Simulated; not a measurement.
**CeCr3 (element-swapped structure): how the settings move a single-point run**

How sensitive is a single-point run of CeCr3 (element-swapped structure) to its settings? A reference run comes first, then three runs with altered input.

Method: reference: DFT r2SCAN, plane waves, PAW, scalar-relativistic, no spin polarisation.

1 further run of the same task is left out (for a known fault of the program).

### Step 1. The system as given

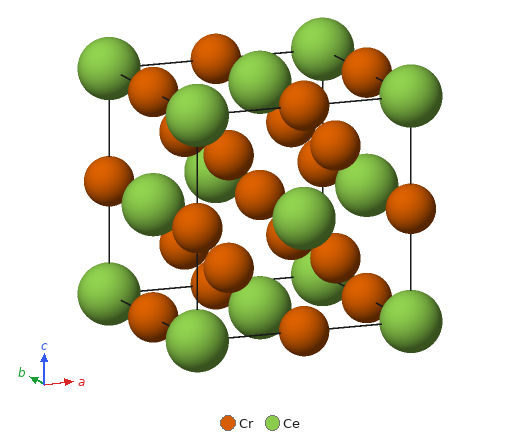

Start, viewed slightly off an axis; chromium orange, cerium green. Atoms on the faces are drawn again on the opposite ones. The cell drawn here is the conventional one.

Coordinates:

```xyz
4
Lattice="0.0000 3.5161 3.5161 3.5161 0.0000 3.5161 3.5161 3.5161 0.0000" Properties=species:S:1:pos:R:3 pbc="T T T"
Cr    1.7581    1.7581    1.7581
Cr    5.2742    5.2742    5.2742
Cr    3.5161    3.5161    3.5161
Ce    0.0000    0.0000    0.0000
```

### Step 2. Reference

File input.yaml:

```yaml
crystal:
  lattice:
    - [0.0, 3.51613214, 3.51613214]
    - [3.51613214, 0.0, 3.51613214]
    - [3.51613214, 3.51613214, 0.0]
  atoms:
    - { symbol: Cr, position: [0.25, 0.25, 0.25] }
    - { symbol: Cr, position: [0.75, 0.75, 0.75] }
    - { symbol: Cr, position: [0.5, 0.5, 0.5] }
    - { symbol: Ce, position: [0.0, 0.0, 0.0] }
  symmetry: { tolerance: 0.0003 }
kpoints:
  mp_grid: { grid: [5, 5, 5], shift: [0, 0, 0] }
magnetization:
  spin_polarized: false
scf:
  occupations: { method: cold, width: 0.2539 }
hamiltonian:
  pseudopotentials: { kind: paw }
  xc: r2scan
basis:
  ecutwfc: 500
output:
  forces: true
  stress: true
  eigenvalues: true
```

Run with:

```
$ dft run input.yaml --threads 1 --pin off --max-ram 2560MiB --backend cpu --events-out ev --progress --plain --runs-dir out
```

The program printed, cut to the lines that bear on the results:

```text
Warning: RAYON_NUM_THREADS=1 ignored (pool sized by the plan → 1); use --threads N
band count auto-derived: 37, from the close of a first SCF at 33 (N_el = 54.0; filled up to band 27; 33 by the electrons, moments and atoms)
[...]
Pseudopotentials: kind: paw
Pseudopotential: Cr, paw, valence charge 14, recommended cutoff 500 eV (meta_gga), Cr.paw
Pseudopotential: Ce, paw, valence charge 12, recommended cutoff 500 eV (meta_gga), Ce.paw
Functional definition: r2SCAN
[...]
Crystal: 4 atoms, lattice volume = 86.941 Å³
Basis set: ecut = 500 eV, 2229 PW (Γ), exchange–correlation on 160×160×160 points (64 copies of the dense FFT grid, shifted against one another)
Bands: 33, of which v1, the nominal top of the filled ones, is band 27 counted from 1 (26 counted from 0)
Symmetry: 48 space group operations
Space group: Fm-3m (ITA 225), of the structure as read, at distance tolerance 1.3e-3 Å
k-points: 10 of 125
[...]
SCF iter   1: F=—  HF=-16741.951996 eV  |F-HF|=—  |Δ(HF+E_count)|=         —  Δρ=2.70e-1  dr2=6.27e1  dr2_τ=1.08e0  ethr=3.10e-3  ⟨swp⟩=6.1  Hψ=1331  notcnv=0
[...]
SCF 1, on 33 bands, converged in 20 iterations: F = -16730.984902 eV; the run's SCF on all bands comes behind
The result of the SCF on 33 bands, without a stress, told ahead of the SCF on all bands, whose result is the run's:
SCF converged after 20 iterations
[...]
Free energy (F): -16730.984902 eV
[...]
E sigma→0 (E₀):  -16730.989154 eV
Entropy (-TS):   0.012756 eV (3.189 meV/atom)
Fermi energy:    11.569527 eV
[...]
--- Forces (eV/Å), atoms counted from 1 ---
  atom   1  Cr     0.00000000    -0.00000000     0.00000000
  atom   2  Cr    -0.00000000    -0.00000000     0.00000000
  atom   3  Cr     0.00000000     0.00000000     0.00000000
  atom   4  Ce    -0.00000000     0.00000000    -0.00000000
[...]
--- Band table (eV; the first three rows and the last of 10) ---
[...]
SCF iter   3: F=-16730.984902 eV  HF=-16730.984902 eV  |F-HF|=1.37e-8  |Δ(HF+E_count)|=   1.65e-8  S|Δr|=    0.00e0  Δρ=3.44e-6  dr2=1.42e-8  dr2_τ=2.65e-10  ethr=2.45e-11  ⟨swp⟩=3.0  Hψ=1164  notcnv=0
[...]
SCF converged after 23 iterations (20 of them on 33 bands)
Stability not checked: this state was not tested for a lower state beside it, because cold or Methfessel-Paxton smearing, or corrected tetrahedra, fill the levels in a way that the test cannot read (fill_not_monotonic; see scf.lower_state_search)
Free energy (F): -16730.984902 eV
[...]
E sigma→0 (E₀):  -16730.989153 eV
Entropy (-TS):   0.012754 eV (3.188 meV/atom)
Fermi energy:    11.569537 eV
[...]
--- Forces (eV/Å), atoms counted from 1 ---
  atom   1  Cr     0.00000000     0.00000000     0.00000000
  atom   2  Cr    -0.00000000    -0.00000000     0.00000000
  atom   3  Cr     0.00000000     0.00000000     0.00000000
  atom   4  Ce    -0.00000000     0.00000000     0.00000000
[...]
--- Stress (GPa, compression-positive) ---
      -28.621591      -0.000000      -0.000000
       -0.000000     -28.621591      -0.000000
        0.000000      -0.000000     -28.621591
  P = ⅓ Tr σ = -28.6216 GPa (-286.216 kbar)
--- Band table (eV; the first three rows and the last of 10) ---
[...]
```

Wall time 17 s (1 thread of Arm Neoverse V1, shared host); peak memory 0.62 GiB.

### Step 3. Changing settings: ecutwfc 450 eV

input.yaml: that of step 2 with these lines changed.

```diff
@@ -21,3 +21,3 @@
 basis:
-  ecutwfc: 500
+  ecutwfc: "450 eV"
 output:
@@ -26 +26,5 @@
   eigenvalues: true
+  write_density: true
+  write_potential: true
+  elf: true
+  volumetric_format: npy
```

Run with:

```
$ dft run input.yaml --threads 1 --pin off --max-ram 2560MiB --backend cpu --events-out ev --progress --plain --runs-dir out
```

The program printed, cut to the lines that bear on the results:

```text
Warning: basis.ecutwfc = 450 eV is below the records' recommended 500 eV, and the density's cutoff is lower with it unless basis.ecutrho_ratio is high enough to keep the records' density cutoff: compare with a run at a higher cutoff
Warning: RAYON_NUM_THREADS=1 ignored (pool sized by the plan → 1); use --threads N
band count auto-derived: 37, from the close of a first SCF at 33 (N_el = 54.0; filled up to band 27; 33 by the electrons, moments and atoms)
[...]
[... 4 set-up lines as earlier in the session ...]
[...]
Crystal: 4 atoms, lattice volume = 86.941 Å³
Basis set: ecut = 450 eV, 1893 PW (Γ), exchange–correlation on 144×144×144 points (64 copies of the dense FFT grid, shifted against one another)
Bands: 33, of which v1, the nominal top of the filled ones, is band 27 counted from 1 (26 counted from 0)
[...]
SCF iter   3: F=-16730.979826 eV  HF=-16730.979826 eV  |F-HF|=2.96e-8  |Δ(HF+E_count)|=   2.27e-9  S|Δr|=    0.00e0  Δρ=4.93e-6  dr2=3.12e-8  dr2_τ=6.70e-10  ethr=7.32e-12  ⟨swp⟩=5.3  Hψ=1988  notcnv=0
[...]
SCF converged after 22 iterations (19 of them on 33 bands)
Stability not checked: this state was not tested for a lower state beside it, because cold or Methfessel-Paxton smearing, or corrected tetrahedra, fill the levels in a way that the test cannot read (fill_not_monotonic; see scf.lower_state_search)
Free energy (F): -16730.979826 eV
[...]
E sigma→0 (E₀):  -16730.984078 eV
Entropy (-TS):   0.012755 eV (3.189 meV/atom)
Fermi energy:    11.569831 eV
[...]
--- Forces (eV/Å), atoms counted from 1 ---
  atom   1  Cr     0.00000000    -0.00000000    -0.00000000
  atom   2  Cr     0.00000000     0.00000000    -0.00000000
  atom   3  Cr     0.00000000    -0.00000000     0.00000000
  atom   4  Ce    -0.00000000     0.00000000     0.00000000
[...]
--- Stress (GPa, compression-positive) ---
      -28.621085      -0.000000       0.000000
       -0.000000     -28.621085       0.000000
        0.000000       0.000000     -28.621085
  P = ⅓ Tr σ = -28.6211 GPa (-286.211 kbar)
--- Band table (eV; the first three rows and the last of 10) ---
[...]
```

It took 17 s on 1 thread of Arm Neoverse V1, shared host; peak memory 0.53 GiB.

Changing the cutoff moves the energy by +1.3 meV/atom. The lower cutoff gives the higher energy: the smaller basis describes the state less well. The log warns that the cutoff is under what these potentials recommend, so the shift is basis error.

### Step 4. Changed: symmetry.detect false, lower_state_search full, ecutwfc 450 eV, tolerance left out

input.yaml: that of step 2 with these lines changed.

```diff
@@ -10,3 +10,3 @@
     - { symbol: Ce, position: [0.0, 0.0, 0.0] }
-  symmetry: { tolerance: 0.0003 }
+  symmetry: { detect: false }
 kpoints:
@@ -17,2 +17,3 @@
   occupations: { method: cold, width: 0.2539 }
+  lower_state_search: full
 hamiltonian:
@@ -21,3 +22,3 @@
 basis:
-  ecutwfc: 500
+  ecutwfc: "450 eV"
 output:
@@ -26 +27,5 @@
   eigenvalues: true
+  write_density: true
+  write_potential: true
+  elf: true
+  volumetric_format: npy
```

Run with:

```
$ dft run input.yaml --threads 1 --pin off --max-ram 2560MiB --backend cpu --events-out ev --progress --plain --runs-dir out
```

The program printed, cut to the lines that bear on the results:

```text
Warning: basis.ecutwfc = 450 eV is below the records' recommended 500 eV, and the density's cutoff is lower with it unless basis.ecutrho_ratio is high enough to keep the records' density cutoff: compare with a run at a higher cutoff
Warning: RAYON_NUM_THREADS=1 ignored (pool sized by the plan → 1); use --threads N
band count auto-derived: 37, from the close of a first SCF at 33 (N_el = 54.0; filled up to band 27; 33 by the electrons, moments and atoms)
the run goes by scf.lower_state_search full: where its kind and settings allow, a search for a lower-energy state can add stability tests and further SCF calculations, which can take many times as long as the SCF (see the manual's entry of the key); standard usually adds fewer, off none
[...]
[... 4 set-up lines as earlier in the session ...]
[...]
Crystal: 4 atoms, lattice volume = 86.941 Å³
Basis set: ecut = 450 eV, 1893 PW (Γ), exchange–correlation on 144×144×144 points (64 copies of the dense FFT grid, shifted against one another)
[...]
WARN, of that result alone: this state was not checked for a lower one beside it: the run's test of it (scf.lower_state_search) did not read this close as a whole: no probe does on that ground (fill_not_monotonic)
[...]
Bands: 37, of which v1, the nominal top of the filled ones, is band 27 counted from 1 (26 counted from 0)
[...]
SCF iter   3: F=-16730.979826 eV  HF=-16730.979826 eV  |F-HF|=1.81e-9  |Δ(HF+E_count)|=   1.29e-8  S|Δr|=    0.00e0  Δρ=1.24e-6  dr2=1.99e-9  dr2_τ=3.95e-11  ethr=1.80e-11  ⟨swp⟩=5.8  Hψ=13361  notcnv=0
[...]
WARN: this state was not checked for a lower one beside it: the run's test of it (scf.lower_state_search) did not read this close as a whole: no probe does on that ground (fill_not_monotonic)
SCF converged after 25 iterations (22 of them on 33 bands)
Free energy (F): -16730.979826 eV
[...]
E sigma→0 (E₀):  -16730.984078 eV
Entropy (-TS):   0.012755 eV (3.189 meV/atom)
Fermi energy:    11.569829 eV
[...]
--- Forces (eV/Å), atoms counted from 1 ---
  atom   1  Cr    -0.00000033     0.00000011    -0.00000038
  atom   2  Cr    -0.00000000    -0.00000008    -0.00000045
  atom   3  Cr     0.00000012    -0.00000015    -0.00000017
  atom   4  Ce    -0.00000012     0.00000002     0.00000007
[...]
--- Stress (GPa, compression-positive) ---
      -28.621171      -0.000003       0.000001
       -0.000002     -28.621170      -0.000000
        0.000001       0.000000     -28.621173
  P = ⅓ Tr σ = -28.6212 GPa (-286.212 kbar)
--- Band table (eV; the first three rows and the last of 63) ---
[...]
```

Wall time 3 min (1 thread of Arm Neoverse V1, shared host); peak memory 0.58 GiB.

Changing the use of symmetry, search for lower states and cutoff moves the energy by +1.3 meV/atom. The log warns that the cutoff is under what these potentials recommend, so the shift holds truncation error.

### Step 5. Changing settings: dr2_threshold 1.0e-11

input.yaml: that of step 2 with these lines changed.

```diff
@@ -17,2 +17,3 @@
   occupations: { method: cold, width: 0.2539 }
+  convergence: { dr2_threshold: 1.0e-11 }
 hamiltonian:
```

Run with:

```
$ dft run input.yaml --threads 1 --pin off --max-ram 2560MiB --backend cpu --events-out ev --progress --plain --runs-dir out
```

The program printed, cut to the lines that bear on the results:

```text
Warning: RAYON_NUM_THREADS=1 ignored (pool sized by the plan → 1); use --threads N
band count auto-derived: 37, from the close of a first SCF at 33 (N_el = 54.0; filled up to band 27; 33 by the electrons, moments and atoms)
[...]
[... 4 set-up lines as earlier in the session ...]
[...]
Crystal: 4 atoms, lattice volume = 86.941 Å³
Basis set: ecut = 500 eV, 2229 PW (Γ), exchange–correlation on 160×160×160 points (64 copies of the dense FFT grid, shifted against one another)
Bands: 33, of which v1, the nominal top of the filled ones, is band 27 counted from 1 (26 counted from 0)
[... 2 set-up lines as earlier in the session ...]
k-points: 10 of 125
[...]
SCF converged after 33 iterations (25 of them on 33 bands)
Stability not checked: this state was not tested for a lower state beside it, because cold or Methfessel-Paxton smearing, or corrected tetrahedra, fill the levels in a way that the test cannot read (fill_not_monotonic; see scf.lower_state_search)
Free energy (F): -16730.984902 eV
[...]
E sigma→0 (E₀):  -16730.989153 eV
Entropy (-TS):   0.012754 eV (3.188 meV/atom)
Fermi energy:    11.569530 eV
[...]
--- Forces (eV/Å), atoms counted from 1 ---
  atom   1  Cr    -0.00000000     0.00000000     0.00000000
  atom   2  Cr     0.00000000     0.00000000     0.00000000
  atom   3  Cr     0.00000000     0.00000000     0.00000000
  atom   4  Ce    -0.00000000     0.00000000    -0.00000000
[...]
--- Stress (GPa, compression-positive) ---
      -28.621691      -0.000000       0.000000
       -0.000000     -28.621691       0.000000
       -0.000000       0.000000     -28.621691
  P = ⅓ Tr σ = -28.6217 GPa (-286.217 kbar)
--- Band table (eV; the first three rows and the last of 10) ---
[...]
```

It took 23 s on 1 thread of Arm Neoverse V1, shared host; peak memory 0.63 GiB.

With the changed convergence setting the energy agrees within 0.5 meV/atom. Cost: 33 SCF cycles against 23.

### Step 6. All runs together

| run | ending | energy change | pressure (GPa) | gap (eV) | force (eV/Å) | cycles | time |
| --- | --- | --- | --- | --- | --- | --- | --- |
| reference | converged | 0 | -28.6 | 0.00 | 0.00 | 23 | 17 s |
| 1: ecutwfc 450 eV | converged | +1.3 meV/atom | -28.6 | 0.00 | 0.00 | 22 | 17 s |
| 2: symmetry.detect false, lower_state_search full, ecutwfc 450 eV, tolerance left out | converged | +1.3 meV/atom | -28.6 | 0.00 | 0.00 | 25 | 3 min |
| 3: dr2_threshold 1.0e-11 | converged | 0.0 meV/atom | -28.6 | 0.00 | 0.00 | 33 | 23 s |

Times don't compare one to one where runs were asked for different outputs or read a saved state (see the inputs); cycles may leave out searches for a lower state.

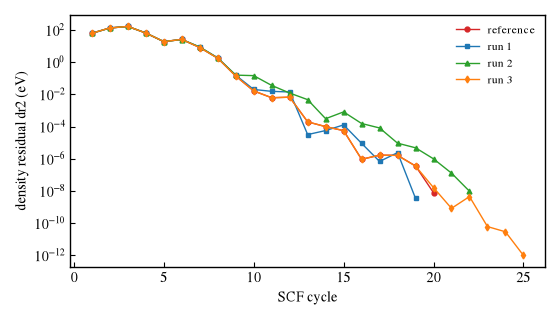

Residual by cycle in the longest SCF loop of each run; runs are numbered as in the table.

**Reading.** Of the converged runs whose energies compare with the reference's, «ecutwfc 450 eV» moves the energy most (+1.3 meV/atom) and «dr2_threshold 1.0e-11» least (0.0 meV/atom). Runs 1 and 2 ran under the cutoff that the potentials recommend, as the log warns, so basis error is mixed into their values. The structure is not at rest: the sound run finds -29 GPa, so these are no properties of the relaxed crystal. The reference has no spin polarisation; with Ce and Cr present, a magnetic state may lie lower.

The reference is no final answer either: its f shells have neither a U nor exact exchange and are poorly placed; its mesh is coarse for a cell with so small a gap or none; the structure is made up and not relaxed.
